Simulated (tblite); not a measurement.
**Run report: C₇H₁₉NSi, geometry relaxation (part 1 of 2)**

The run: geometry relaxation of C₇H₁₉NSi. Method and program: GFN2-xTB geometry optimisation, gas phase (tblite 0.8.0).

It belongs to a series of runs on one base structure; here: constitutional isomer.

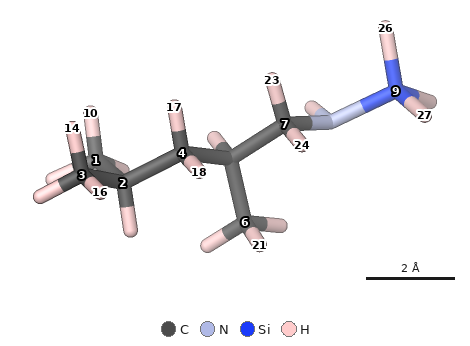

*The structure as given in the input (stick view, seen at a tilt; atoms are numbered from 1 in the order of the input).*

Bond lengths as drawn: C–C 1.52 to 1.55 Å, C–H 1.09 to 1.11 Å, C–N 1.46 Å, H–N 1.02 Å, H–Si 1.47 to 1.48 Å and N–Si 1.70 Å.

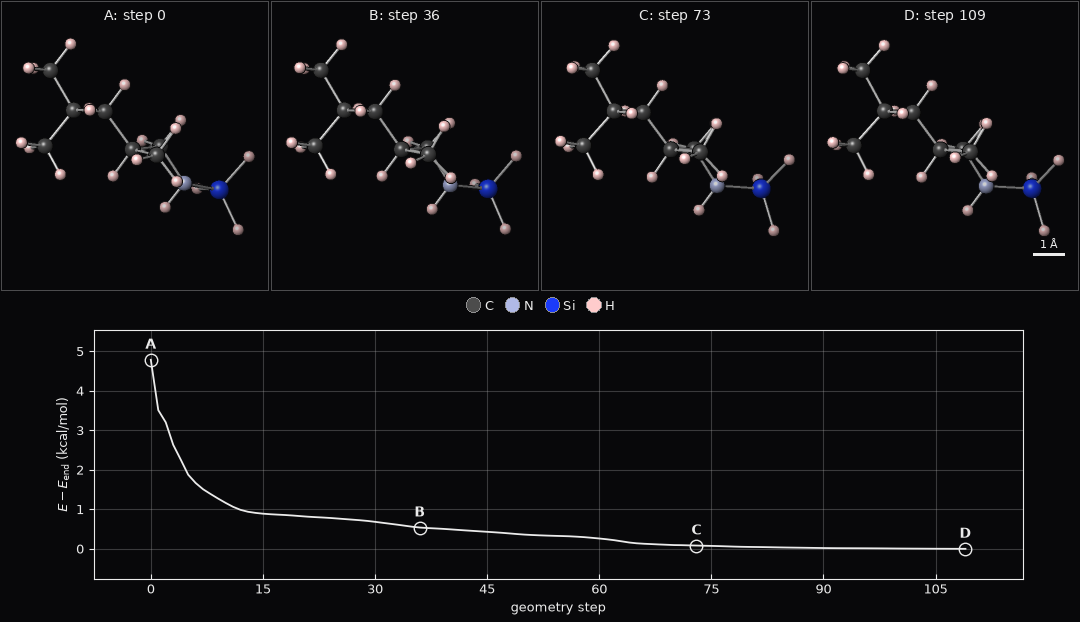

*Frames of the relaxation (ball-and-stick view, seen at a tilt) above the curves, on which the letters mark them (steps are counted from 0).*

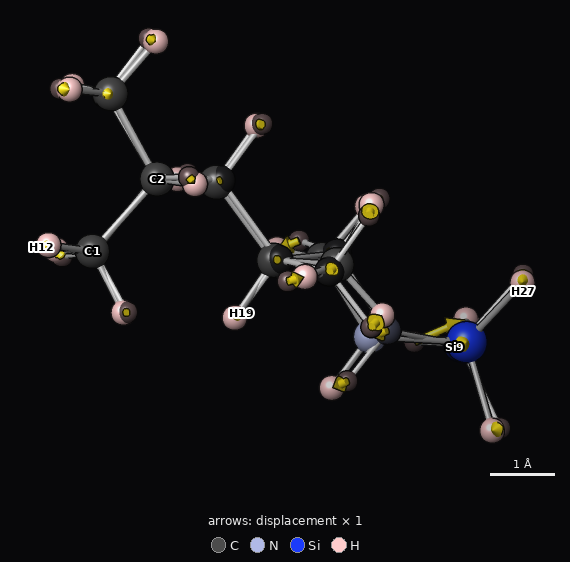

*Start (faint) and end (solid) with the displacements as yellow arrows, at true length (ball-and-stick view, seen at a tilt). The two geometries are laid on each other by the best rigid fit.*

The energy falls by 4.79 kcal/mol in 109 geometry steps. The largest force component goes from 1.2 to 0.006 eV/Å. H26 moves most after the best rigid fit: 0.90 Å. By element the largest moves are H 0.90 Å, N 0.33 Å, C 0.30 Å, Si 0.28 Å. Among the contacts that change: C7–N8 1.462 → 1.442 Å, C1–H12 1.106 → 1.088 Å, N8–Si9 1.696 → 1.714 Å, Si9–H27 1.479 → 1.464 Å. Among the angles that change: Si9–N8–H25 108.4° → 118.8°, N8–Si9–H26 106.3° → 115.4°, N8–Si9–H28 107.7° → 104.2°. (Atoms are counted from 1 in the order of the input.)

The input that produced these results follows, with the program's output.

Input file:
```
{"job": {"kind": "relax", "xc": "GFN2-xTB", "basis": "xTB"}, "charge": 0, "multiplicity": 1}
C     -2.430900    -0.291700    -1.318300
C     -2.263900    -0.152300     0.185300
C     -3.390200     0.679600     0.782200
C     -0.904800     0.481300     0.567000
C      0.357400    -0.268100     0.083600
C      0.410600    -1.707300     0.595700
C      1.612200     0.538400     0.500000
N      2.843200    -0.031000    -0.046700
Si     4.407200     0.551800     0.253500
H     -2.318000     0.676000    -1.813600
H     -1.721700    -0.993800    -1.746800
H     -3.443400    -0.668900    -1.556100
H     -2.337500    -1.154100     0.651000
H     -3.394400     1.697000     0.363100
H     -4.374000     0.236900     0.559300
H     -3.311300     0.760700     1.879800
H     -0.877300     1.506100     0.195100
H     -0.854500     0.550700     1.669900
H      0.336600    -0.294500    -1.014300
H      1.329500    -2.216500     0.271400
H      0.393500    -1.723500     1.697500
H     -0.429700    -2.294500     0.231900
H      1.512100     1.580500     0.173000
H      1.662100     0.549900     1.599300
H      2.730200    -0.144300    -1.052300
H      4.466700     1.905100    -0.338600
H      4.612300     0.607600     1.716700
H      5.357200    -0.353800    -0.411500
```

The first line tells a small driver script what to run in tblite; the rest is the geometry in Å.

Launch command:
```bash
OMP_NUM_THREADS=1 python <driver script> task.json out
```

Output:
```
step      E/eV     max force
  0    -798.89659    1.280
  1    -798.95195    0.428
  2    -798.96531    0.341
  3    -798.99003    0.361
  4    -799.00614    0.331
  5    -799.02280    0.298
  6    -799.03189    0.228
  7    -799.03881    0.188
  8    -799.04401    0.176
  9    -799.04899    0.149
 10    -799.05370    0.130
 11    -799.05803    0.130
 12    -799.06138    0.118
 13    -799.06348    0.078
 14    -799.06472    0.072
 15    -799.06559    0.069
 16    -799.06620    0.058
 17    -799.06664    0.048
 18    -799.06707    0.046
 19    -799.06761    0.054
 20    -799.06826    0.057
 21    -799.06889    0.048
 22    -799.06937    0.045
 23    -799.06980    0.052
 24    -799.07030    0.052
 25    -799.07091    0.058
 26    -799.07155    0.051
 27    -799.07216    0.052
 28    -799.07279    0.059
 29    -799.07356    0.068
 30    -799.07453    0.077
 31    -799.07559    0.074
 32    -799.07664    0.061
 33    -799.07768    0.086
 34    -799.07881    0.098
 35    -799.07995    0.077
 36    -799.08081    0.056
 37    -799.08135    0.051
 38    -799.08176    0.044
 39    -799.08221    0.048
 40    -799.08275    0.060
 41    -799.08333    0.051
 42    -799.08390    0.057
 43    -799.08443    0.059
 44    -799.08496    0.055
 45    -799.08549    0.046
 46    -799.08603    0.043
 47    -799.08661    0.054
 48    -799.08728    0.064
 49    -799.08797    0.057
 50    -799.08856    0.040
 51    -799.08900    0.042
 52    -799.08935    0.032
 53    -799.08965    0.036
 54    -799.08991    0.038
 55    -799.09014    0.035
 56    -799.09041    0.035
 57    -799.09085    0.045
 58    -799.09136    0.056
 59    -799.09207    0.071
 60    -799.09283    0.068
 61    -799.09368    0.059
 62    -799.09468    0.067
 63    -799.09595    0.084
 64    -799.09723    0.075
 65    -799.09810    0.051
 66    -799.09862    0.047
 67    -799.09899    0.049
 68    -799.09937    0.052
 69    -799.09971    0.033
 70    -799.10005    0.027
 71    -799.10015    0.028
 72    -799.10038    0.027
 73    -799.10056    0.027
 74    -799.10077    0.028
 75    -799.10096    0.028
 76    -799.10118    0.035
 77    -799.10144    0.036
 78    -799.10172    0.032
 79    -799.10194    0.024
 80    -799.10208    0.024
 81    -799.10218    0.026
 82    -799.10229    0.021
 83    -799.10244    0.024
 84    -799.10260    0.025
 85    -799.10273    0.023
 86    -799.10285    0.020
 87    -799.10296    0.020
 88    -799.10308    0.025
 89    -799.10320    0.024
 90    -799.10331    0.022
 91    -799.10340    0.018
 92    -799.10346    0.016
 93    -799.10350    0.013
 94    -799.10353    0.013
 95    -799.10356    0.011
 96    -799.10360    0.011
 97    -799.10365    0.014
 98    -799.10370    0.019
 99    -799.10377    0.022
100    -799.10384    0.018
101    -799.10389    0.017
102    -799.10394    0.014
103    -799.10398    0.018
104    -799.10403    0.017
105    -799.10408    0.012
106    -799.10411    0.012
107    -799.10414    0.011
108    -799.10416    0.012
109    -799.10418    0.007
```

Trajectory as extended XYZ (Å, eV, eV/Å), 18 of the 110 frames kept, from step=0 to step=109:
```
28
Properties=species:S:1:pos:R:3:forces:R:3 step=0 energy=-798.89659
C    -2.4309   -0.2917   -1.3183   -0.6030  -0.0350  -0.3340
C    -2.2639   -0.1523    0.1853    0.3540  -0.2760   0.4790
C    -3.3902    0.6796    0.7822   -0.5660   0.4170   0.1720
C    -0.9048    0.4813    0.5670    0.0250  -0.3120   0.4340
C     0.3574   -0.2681    0.0836   -0.0430   0.2250  -0.1910
C     0.4106   -1.7073    0.5957    0.3280  -0.1230   0.4080
C     1.6122    0.5384    0.5000    0.0310  -0.3750   0.1120
N     2.8432   -0.0310   -0.0467   -1.1630  -0.3930  -0.3630
Si    4.4072    0.5518    0.2535    0.7550   0.5360   0.5070
H    -2.3180    0.6760   -1.8136    0.0380  -0.1320   0.0860
H    -1.7217   -0.9938   -1.7468    0.0640   0.0410   0.0480
H    -3.4434   -0.6689   -1.5561    0.4420   0.1800   0.1400
H    -2.3375   -1.1541    0.6510    0.1410   0.2710  -0.2140
H    -3.3944    1.6970    0.3631    0.0670  -0.3100   0.1570
H    -4.3740    0.2369    0.5593    0.3890   0.0830   0.0480
H    -3.3113    0.7607    1.8798    0.0810  -0.0540  -0.5020
H    -0.8773    1.5061    0.1951    0.0020   0.0020  -0.1360
H    -0.8545    0.5507    1.6699   -0.0500  -0.0730  -0.3500
H     0.3366   -0.2945   -1.0143    0.0370  -0.0070   0.0540
H     1.3295   -2.2165    0.2714   -0.2330   0.3320   0.0800
H     0.3935   -1.7235    1.6975   -0.0130   0.0360  -0.4110
H    -0.4297   -2.2945    0.2319   -0.0010   0.1090  -0.0070
H     1.5121    1.5805    0.1730   -0.1780   0.0500  -0.0350
H     1.6621    0.5499    1.5993    0.2440  -0.0820  -0.2590
H     2.7302   -0.1443   -1.0523   -0.2510  -0.2380   0.1900
H     4.4667    1.9051   -0.3386    0.3390   0.0400   0.1350
H     4.6123    0.6076    1.7167   -0.0490  -0.0100  -0.3140
H     5.3572   -0.3538   -0.4115   -0.1920   0.1000   0.0650
28
Properties=species:S:1:pos:R:3:forces:R:3 step=6 energy=-799.03189
C    -2.4360   -0.2875   -1.3090   -0.0120  -0.0110  -0.1440
C    -2.2551   -0.1529    0.1961    0.0370  -0.0720   0.0020
C    -3.3902    0.6861    0.7764   -0.0310   0.0280   0.0790
C    -0.9058    0.4672    0.5736    0.0370   0.0630   0.0170
C     0.3468   -0.2659    0.0806    0.0410   0.0190   0.0050
C     0.4151   -1.6924    0.6021    0.0260  -0.0950   0.0440
C     1.6016    0.5193    0.4903   -0.0080   0.0360   0.0560
N     2.8086   -0.0608   -0.0654   -0.0670   0.1770  -0.1270
Si    4.3756    0.5844    0.2628    0.0410   0.0260  -0.0130
H    -2.3122    0.6722   -1.8021    0.0050   0.0950   0.0000
H    -1.7172   -0.9807   -1.7323    0.0570  -0.0660  -0.0260
H    -3.4326   -0.6590   -1.5380   -0.0100  -0.0050   0.0120
H    -2.3126   -1.1500    0.6371   -0.0450  -0.0840   0.0620
H    -3.3815    1.6946    0.3675    0.0160  -0.0300  -0.0520
H    -4.3527    0.2299    0.5535    0.0120   0.0250  -0.0180
H    -3.2953    0.7624    1.8555    0.0050   0.0020   0.0800
H    -0.8791    1.4818    0.1763   -0.0040   0.1470   0.0000
H    -0.8557    0.5343    1.6634    0.0140   0.0270   0.0030
H     0.3381   -0.2958   -1.0146   -0.0460   0.0010  -0.0300
H     1.3366   -2.1631    0.2738    0.0550  -0.0230  -0.0070
H     0.3927   -1.7094    1.6884   -0.0050   0.0470   0.0460
H    -0.4239   -2.2716    0.2323   -0.0190  -0.0970  -0.0370
H     1.4675    1.5657    0.1737    0.0440   0.0200  -0.0100
H     1.7191    0.5206    1.5745   -0.0660  -0.0190   0.0870
H     2.6577   -0.2187   -1.0533    0.0280  -0.1880  -0.0540
H     4.5595    1.9341   -0.3000    0.0470   0.0360   0.0980
H     4.6034    0.6101    1.7071   -0.1320   0.0080  -0.0210
H     5.3068   -0.3273   -0.3932   -0.0210  -0.0640  -0.0550
28
Properties=species:S:1:pos:R:3:forces:R:3 step=13 energy=-799.06348
C    -2.4280   -0.2869   -1.3107   -0.0150   0.0010  -0.0360
C    -2.2487   -0.1593    0.1993    0.0130  -0.0270  -0.0200
C    -3.3812    0.6815    0.7827   -0.0250   0.0210  -0.0140
C    -0.9045    0.4750    0.5732    0.0200  -0.0040   0.0290
C     0.3439   -0.2641    0.0793    0.0340   0.0220  -0.0380
C     0.4208   -1.6928    0.6053    0.0210  -0.0030   0.0120
C     1.5957    0.5261    0.4829    0.0210   0.0270  -0.0240
N     2.8020   -0.0177   -0.1067   -0.0340  -0.0380   0.0400
Si    4.3692    0.5976    0.2458   -0.0250  -0.0200  -0.0320
H    -2.3071    0.6806   -1.7927    0.0210   0.0210   0.0000
H    -1.7111   -0.9812   -1.7406    0.0150   0.0060   0.0120
H    -3.4256   -0.6553   -1.5381   -0.0230  -0.0110  -0.0040
H    -2.3112   -1.1575    0.6413    0.0300  -0.0300   0.0210
H    -3.3653    1.6811    0.3576    0.0090   0.0760  -0.0060
H    -4.3446    0.2349    0.5541   -0.0500  -0.0400   0.0100
H    -3.2888    0.7648    1.8623    0.0130  -0.0010   0.0250
H    -0.8828    1.4959    0.1814   -0.0050  -0.0150  -0.0250
H    -0.8500    0.5466    1.6612    0.0020   0.0010   0.0580
H     0.3245   -0.2958   -1.0147   -0.0150  -0.0030  -0.0610
H     1.3513   -2.1537    0.2859    0.0510  -0.0010   0.0210
H     0.3902   -1.6963    1.6915   -0.0060  -0.0050   0.0410
H    -0.4030   -2.2941    0.2314   -0.0100  -0.0040  -0.0120
H     1.4553    1.5775    0.1880   -0.0240   0.0230   0.0110
H     1.7173    0.5036    1.5706    0.0110   0.0050  -0.0480
H     2.6339   -0.3164   -1.0586    0.0270   0.0330   0.0490
H     4.6199    1.9656   -0.2422    0.0080   0.0020   0.0020
H     4.5331    0.6099    1.6985   -0.0660  -0.0380   0.0170
H     5.2738   -0.3422   -0.4109    0.0020   0.0010  -0.0280
28
Properties=species:S:1:pos:R:3:forces:R:3 step=19 energy=-799.06761
C    -2.4275   -0.2863   -1.3127    0.0120   0.0030   0.0300
C    -2.2490   -0.1614    0.2003    0.0130  -0.0040  -0.0240
C    -3.3829    0.6832    0.7821    0.0270  -0.0230  -0.0030
C    -0.9035    0.4733    0.5758   -0.0120  -0.0050  -0.0200
C     0.3447   -0.2639    0.0742    0.0040   0.0240   0.0090
C     0.4283   -1.6921    0.6075   -0.0030   0.0320  -0.0070
C     1.5931    0.5321    0.4767    0.0280  -0.0090  -0.0030
N     2.7993   -0.0185   -0.1043   -0.0140   0.0090  -0.0300
Si    4.3672    0.5955    0.2431   -0.0270  -0.0230  -0.0210
H    -2.3024    0.6843   -1.7905   -0.0050  -0.0290   0.0130
H    -1.7073   -0.9796   -1.7407   -0.0190   0.0180   0.0110
H    -3.4261   -0.6553   -1.5408    0.0270   0.0140  -0.0040
H    -2.3048   -1.1608    0.6443   -0.0160   0.0240  -0.0130
H    -3.3637    1.6856    0.3592   -0.0090  -0.0040  -0.0040
H    -4.3473    0.2335    0.5588   -0.0120   0.0030  -0.0040
H    -3.2861    0.7655    1.8614    0.0020   0.0050   0.0310
H    -0.8844    1.4927    0.1786    0.0020  -0.0140   0.0080
H    -0.8471    0.5469    1.6656    0.0020  -0.0100  -0.0250
H     0.3183   -0.2965   -1.0223    0.0050  -0.0080   0.0360
H     1.3643   -2.1507    0.2982    0.0110   0.0170   0.0140
H     0.3884   -1.6931    1.6945   -0.0010   0.0130   0.0020
H    -0.3932   -2.2952    0.2297    0.0210  -0.0150  -0.0080
H     1.4506    1.5866    0.1881    0.0060  -0.0420  -0.0210
H     1.7171    0.5057    1.5634   -0.0190   0.0230  -0.0100
H     2.6371   -0.3228   -1.0543   -0.0070   0.0240   0.0030
H     4.6289    1.9661   -0.2328    0.0010  -0.0080  -0.0010
H     4.4994    0.5955    1.6974   -0.0090  -0.0290   0.0450
H     5.2680   -0.3429   -0.4232   -0.0080   0.0170  -0.0010
28
Properties=species:S:1:pos:R:3:forces:R:3 step=26 energy=-799.07155
C    -2.4245   -0.2846   -1.3102    0.0010   0.0060  -0.0010
C    -2.2485   -0.1624    0.2015   -0.0230  -0.0020  -0.0030
C    -3.3818    0.6818    0.7877    0.0170  -0.0120  -0.0140
C    -0.9022    0.4717    0.5738   -0.0450  -0.0040   0.0010
C     0.3460   -0.2620    0.0721   -0.0480  -0.0160   0.0000
C     0.4387   -1.6845    0.6142    0.0100  -0.0140  -0.0030
C     1.5924    0.5365    0.4659   -0.0320   0.0180  -0.0070
N     2.7927   -0.0215   -0.1145    0.0010   0.0020  -0.0010
Si    4.3579    0.5841    0.2509    0.0140  -0.0140  -0.0030
H    -2.2962    0.6857   -1.7850    0.0010   0.0110  -0.0090
H    -1.7036   -0.9767   -1.7369   -0.0020  -0.0030   0.0000
H    -3.4213   -0.6510   -1.5462   -0.0040   0.0000   0.0080
H    -2.3088   -1.1622    0.6425    0.0160   0.0030   0.0040
H    -3.3655    1.6835    0.3611   -0.0030  -0.0180   0.0220
H    -4.3482    0.2322    0.5657    0.0310   0.0090   0.0190
H    -3.2805    0.7655    1.8684   -0.0110   0.0010  -0.0380
H    -0.8856    1.4908    0.1767    0.0020   0.0000   0.0180
H    -0.8453    0.5412    1.6632    0.0100   0.0160  -0.0040
H     0.3190   -0.3023   -1.0227   -0.0080  -0.0050  -0.0070
H     1.3880   -2.1272    0.3239    0.0260  -0.0010   0.0150
H     0.3815   -1.6784    1.7006   -0.0180  -0.0070  -0.0100
H    -0.3628   -2.3055    0.2219    0.0040   0.0020   0.0210
H     1.4501    1.5846    0.1629   -0.0020   0.0410  -0.0310
H     1.7094    0.5268    1.5527    0.0340  -0.0020   0.0050
H     2.6279   -0.3103   -1.0681    0.0070   0.0100  -0.0230
H     4.6345    1.9550   -0.2178   -0.0120   0.0000   0.0470
H     4.4560    0.5527    1.7109    0.0280  -0.0050  -0.0330
H     5.2597   -0.3360   -0.4380    0.0070  -0.0180   0.0260
28
Properties=species:S:1:pos:R:3:forces:R:3 step=32 energy=-799.07664
C    -2.4229   -0.2803   -1.3110   -0.0050  -0.0110   0.0030
C    -2.2512   -0.1660    0.2008    0.0100   0.0200   0.0360
C    -3.3792    0.6762    0.7919   -0.0400   0.0190   0.0270
C    -0.9088    0.4700    0.5740    0.0500   0.0120   0.0090
C     0.3381   -0.2606    0.0682    0.0380  -0.0140   0.0040
C     0.4561   -1.6770    0.6257   -0.0030   0.0030   0.0260
C     1.5826    0.5539    0.4384    0.0230  -0.0130  -0.0170
N     2.7765   -0.0189   -0.1404    0.0450   0.0120  -0.0160
Si    4.3449    0.5566    0.2572    0.0330   0.0190   0.0280
H    -2.2879    0.6911   -1.7824   -0.0100  -0.0020  -0.0020
H    -1.7021   -0.9742   -1.7334    0.0050  -0.0130  -0.0270
H    -3.4191   -0.6443   -1.5506   -0.0200   0.0060  -0.0060
H    -2.3095   -1.1665    0.6401    0.0230  -0.0120  -0.0110
H    -3.3656    1.6783    0.3684   -0.0180   0.0000  -0.0170
H    -4.3458    0.2251    0.5828   -0.0270   0.0010  -0.0270
H    -3.2738    0.7632    1.8707    0.0190  -0.0100   0.0190
H    -0.8906    1.4919    0.1855   -0.0190   0.0070  -0.0450
H    -0.8437    0.5448    1.6625   -0.0160  -0.0410   0.0140
H     0.3124   -0.3156   -1.0261   -0.0610   0.0050   0.0010
H     1.4314   -2.0879    0.3718   -0.0400   0.0020   0.0190
H     0.3591   -1.6634    1.7090    0.0200   0.0060   0.0150
H    -0.3134   -2.3310    0.2217    0.0200   0.0370  -0.0250
H     1.4442    1.5960    0.1085   -0.0420  -0.0140   0.0220
H     1.7156    0.5635    1.5235   -0.0100   0.0260  -0.0150
H     2.6154   -0.2792   -1.1028    0.0160  -0.0030  -0.0290
H     4.6317    1.9425   -0.1556    0.0000   0.0020   0.0170
H     4.4270    0.4862    1.7161    0.0220  -0.0200  -0.0080
H     5.2576   -0.3471   -0.4374   -0.0110  -0.0230   0.0050
28
Properties=species:S:1:pos:R:3:forces:R:3 step=38 energy=-799.08176
C    -2.4230   -0.2777   -1.3100   -0.0120   0.0030  -0.0080
C    -2.2519   -0.1678    0.2033    0.0150  -0.0120  -0.0130
C    -3.3817    0.6703    0.8003    0.0020  -0.0070  -0.0090
C    -0.9100    0.4707    0.5764    0.0160  -0.0100  -0.0050
C     0.3352   -0.2595    0.0651    0.0170   0.0140   0.0000
C     0.4753   -1.6644    0.6459   -0.0050   0.0160  -0.0020
C     1.5793    0.5709    0.4006   -0.0040   0.0110  -0.0060
N     2.7719   -0.0052   -0.1784   -0.0230   0.0370  -0.0020
Si    4.3416    0.5305    0.2682   -0.0190   0.0000   0.0000
H    -2.2832    0.6944   -1.7788   -0.0060   0.0040   0.0020
H    -1.7050   -0.9732   -1.7371   -0.0230  -0.0010   0.0010
H    -3.4212   -0.6339   -1.5544   -0.0120  -0.0040   0.0130
H    -2.2995   -1.1720    0.6354   -0.0140  -0.0050   0.0070
H    -3.3749    1.6712    0.3737    0.0020   0.0070  -0.0030
H    -4.3495    0.2197    0.5944   -0.0070  -0.0230   0.0020
H    -3.2643    0.7581    1.8780   -0.0180  -0.0070   0.0040
H    -0.9000    1.4914    0.1824    0.0140  -0.0080   0.0190
H    -0.8445    0.5369    1.6656   -0.0090   0.0180  -0.0080
H     0.2813   -0.3309   -1.0272    0.0170  -0.0120   0.0100
H     1.4706   -2.0477    0.4335   -0.0030  -0.0020  -0.0060
H     0.3402   -1.6444    1.7251   -0.0050   0.0080   0.0020
H    -0.2547   -2.3440    0.2144   -0.0270   0.0030   0.0130
H     1.4219    1.6047    0.0536    0.0080  -0.0090  -0.0160
H     1.7221    0.6109    1.4840    0.0010  -0.0150  -0.0200
H     2.6158   -0.2465   -1.1474    0.0390   0.0100   0.0160
H     4.6335    1.9323   -0.0769    0.0410   0.0030  -0.0090
H     4.4035    0.4020    1.7226    0.0140  -0.0260   0.0320
H     5.2505   -0.3696   -0.4353    0.0000   0.0060  -0.0150
```

Cost: the GFN2-xTB geometry optimisation behind this (28 atoms in its input) took 1.1 s (wall time) on one thread of Arm Neoverse V1, with a peak memory of 0.18 GiB. The host was shared with other jobs.
